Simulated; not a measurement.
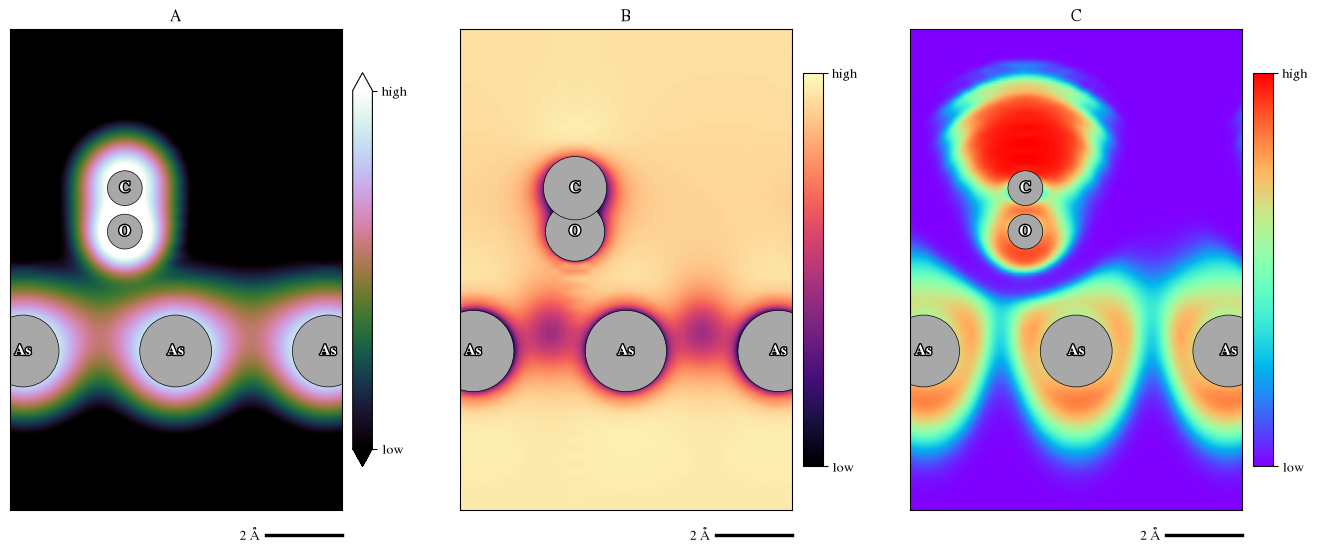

Al4As4CO (slab): 3 fields on the (11̄0) plane of the calculation cell, a cut from vacuum to vacuum, with unlabelled colour scales. Grey discs cover the atomic cores.

A point of a scan over the structure, not its minimum; not relaxed (largest force 1.7 eV/Å); PAW files of the earlier set (soft_1).

These are results of DFT PBE+D3(BJ), scalar-relativistic, plane waves, PAW, not measurements.

The panels show electron localisation function, electrostatic potential energy of an electron and valence pseudo-density in some order. Assign them.

Panel A: valence pseudo-density. Panel B: electrostatic potential energy of an electron (low next to the atoms, rising into the space between them). Panel C: electron localisation function.

The PBE+D3(BJ) single point behind this (10 atoms in its input) took 2.5 min on one thread of Arm Neoverse V1, with a peak memory of 1.3 GiB. The host was shared, and the program was a development build.
